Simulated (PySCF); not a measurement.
# Excited-state calculation, with input and output: C3H8OSe

The run: excited-state calculation of C3H8OSe. Method and program: TDDFT BP86/3-21G, vertical, gas phase, core orbitals frozen in the response (PySCF 2.14.0).

The geometry comes from this level: GFN2-xTB. It belongs to a series of runs on one base structure; here: BP86/3-21G; 6 states.

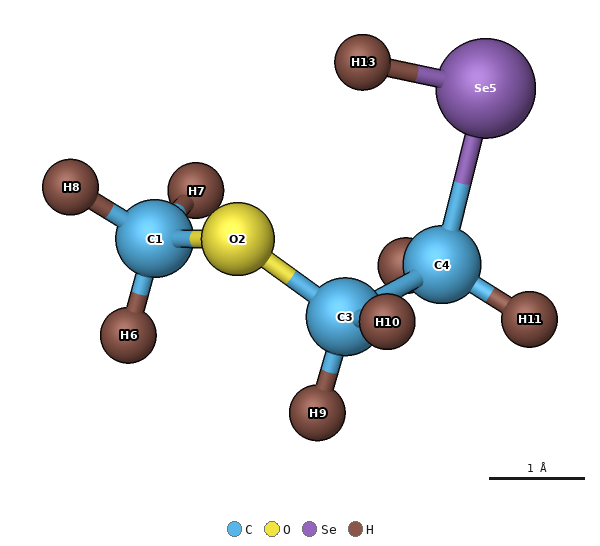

Fig. 1: The structure (ball-and-stick view, seen at a tilt; atoms are numbered from 1 in the order of the input). Bond lengths as drawn: C–C 1.52 Å, C–H 1.09 to 1.10 Å, C–O 1.41 Å, C–Se 1.97 Å and H–Se 1.44 Å.

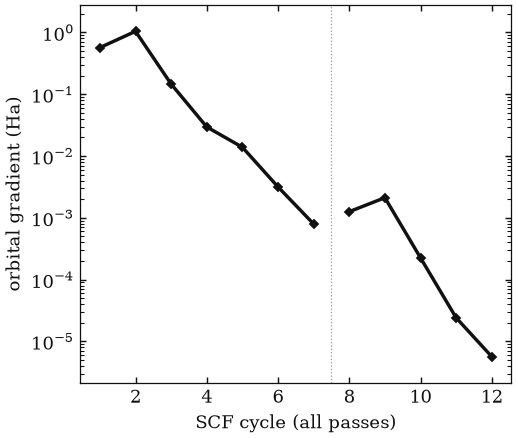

Fig. 2: Convergence of the self-consistent field: orbital gradient against the SCF cycle. The dotted line marks the change from a coarse to the final integration grid. The first 7 cycles use a coarse grid, the final grid takes over at cycle 8, and the field converges after 12 cycles in all.

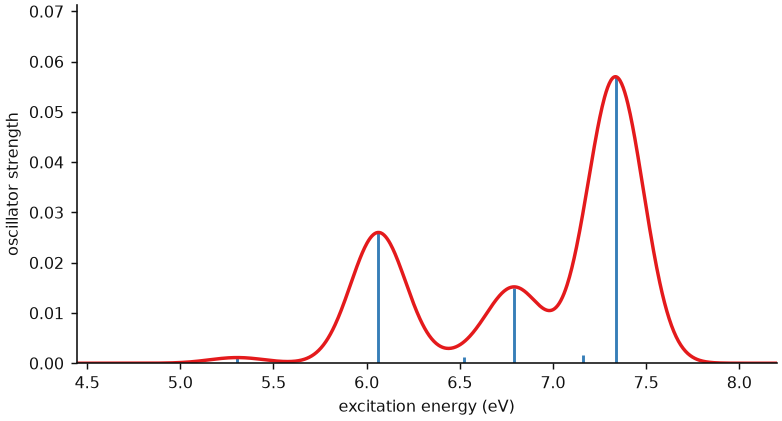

Fig. 3: Computed excitations as sticks (degenerate states added up, dark ones marked on the axis), with a Gaussian envelope of 0.35 eV full width at half maximum, scaled to the tallest. Of the 6 states the lowest lies at 5.31 eV (f = 0.001); the strongest line is at 7.34 eV, or 169 nm (f = 0.057).

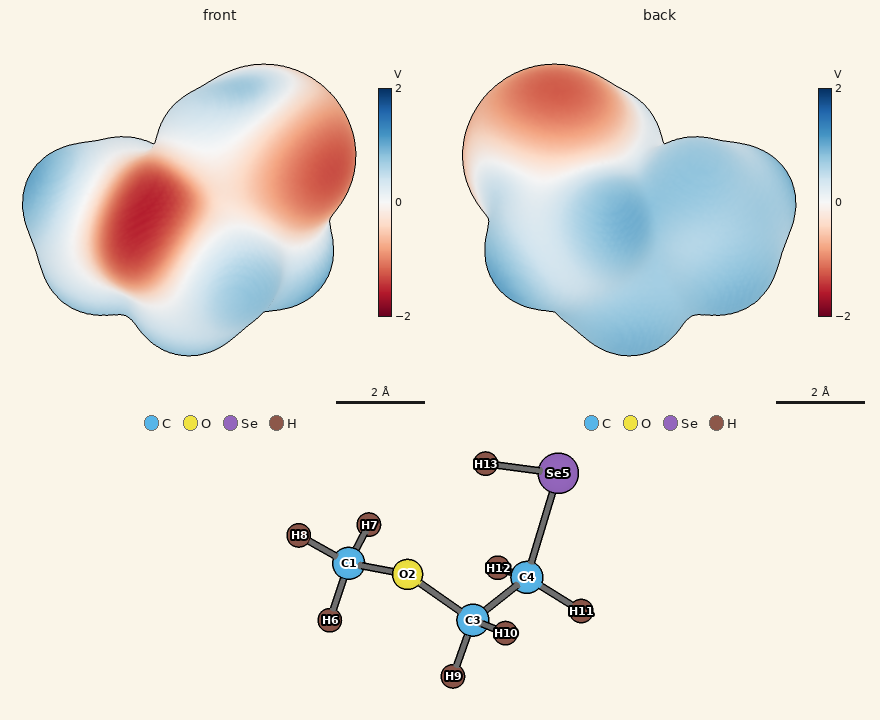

Fig. 4: The electrostatic potential painted on the density surface at 0.002 e/bohr³, seen face on and from behind; the colour scale runs from red (negative) to blue (positive). The bare structure is drawn below in the same view. Its dipole moment is 2.57 D.

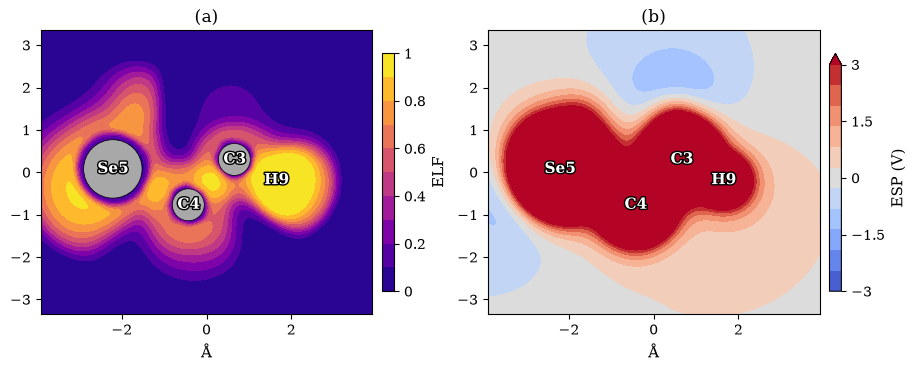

Fig. 5: (a) electron localisation function; (b) molecular electrostatic potential on the plane of atoms C3, C4 and Se5. Grey discs, where drawn, cover atomic cores. C–Se (1.97 Å): the ELF peaks at about 0.85 between the atoms (a shared electron pair).

The input and output of the run follow.

**Input**
```
{"job": {"kind": "uv", "xc": "BP86", "basis": "3-21G", "nstates": 6, "ntriplets": 0, "tda": false}, "charge": 0, "multiplicity": 1}
C     -1.411476     0.823605    -0.467764
O     -0.471786     0.826746     0.582654
C      0.051315    -0.435972     0.911697
C      1.012328    -0.986339    -0.136066
Se     2.416719     0.341077    -0.528627
H     -2.208311     0.096034    -0.277802
H     -0.947296     0.601144    -1.434205
H     -1.835172     1.825697    -0.500429
H     -0.760482    -1.162137     1.071283
H      0.581217    -0.283582     1.855687
H      1.513158    -1.880500     0.234683
H      0.500263    -1.228328    -1.068906
H      1.555137     1.463042    -0.259932
```

The first line tells a small driver script what to run in PySCF; the rest is the geometry in Å.

Run as:
```bash
OMP_NUM_THREADS=1 python <driver script> task.json out
```

**The program's output**
```
coarse grid: 47832 points
cycle   1  E = -2583.6281993987  dE = -1.982e+00  |g| = 5.685e-01  |ddm| = 3.346e+00
cycle   2  E = -2583.4836917282  dE =  1.445e-01  |g| = 1.042e+00  |ddm| = 2.158e+00
cycle   3  E = -2583.6956684634  dE = -2.120e-01  |g| = 1.460e-01  |ddm| = 1.511e+00
cycle   4  E = -2583.7010129104  dE = -5.344e-03  |g| = 2.952e-02  |ddm| = 2.389e-01
cycle   5  E = -2583.7012191179  dE = -2.062e-04  |g| = 1.386e-02  |ddm| = 5.533e-02
cycle   6  E = -2583.7012751403  dE = -5.602e-05  |g| = 3.162e-03  |ddm| = 2.315e-02
cycle   7  E = -2583.7012780687  dE = -2.928e-06  |g| = 7.942e-04  |ddm| = 4.560e-03
final grid: 100888 points
cycle   8  E = -2583.7012372156  dE =  7.041e-08  |g| = 1.256e-03  |ddm| = 2.407e-03
cycle   9  E = -2583.7012365134  dE =  7.022e-07  |g| = 2.113e-03  |ddm| = 3.291e-03
cycle  10  E = -2583.7012375451  dE = -1.032e-06  |g| = 2.250e-04  |ddm| = 2.137e-03
cycle  11  E = -2583.7012375556  dE = -1.050e-08  |g| = 2.409e-05  |ddm| = 2.639e-04
cycle  12  E = -2583.7012375557  dE = -1.983e-10  |g| = 5.659e-06  |ddm| = 5.066e-05
converged SCF energy = -2583.7012375557

Static polarisability (au): isotropic 51.652, principal 38.753 52.613 63.590

Singlet excitations
state   eV       nm        f      main configurations
  1   5.3057    233.7   0.00114   H->L 0.99
  2   6.0634    204.5   0.02637   H-1->L 0.98
  3   6.5220    190.1   0.00117   H->L+1 0.86, H->L+2 0.12
  4   6.7917    182.6   0.01504   H->L+2 0.87, H->L+1 0.12
  5   7.1617    173.1   0.00154   H-1->L+1 0.68, H-2->L 0.30
  6   7.3379    169.0   0.05700   H-2->L 0.67, H-1->L+1 0.28
```

**Summary**

| quantity | value |
| --- | --- |
| outcome | converged |
| total energy | −2583.701238 hartree |
| HOMO | −4.85 eV |
| LUMO | 0.13 eV |
| dipole moment | 2.57 D |
| mean polarisability | 51.65 a.u. |
| lowest excitation | 5.31 eV |
| hardware | 1 CPU thread, shared host |
| wall time | 12 s |
| peak memory | 0.37 GiB |

**Notes**

Settings chosen away from the usual ones: BP86/3-21G; 6 states. Spin–orbit coupling is left out, which matters for the heavy atoms.

Hardware: one thread of Arm Neoverse V1. The machine was shared with other jobs.
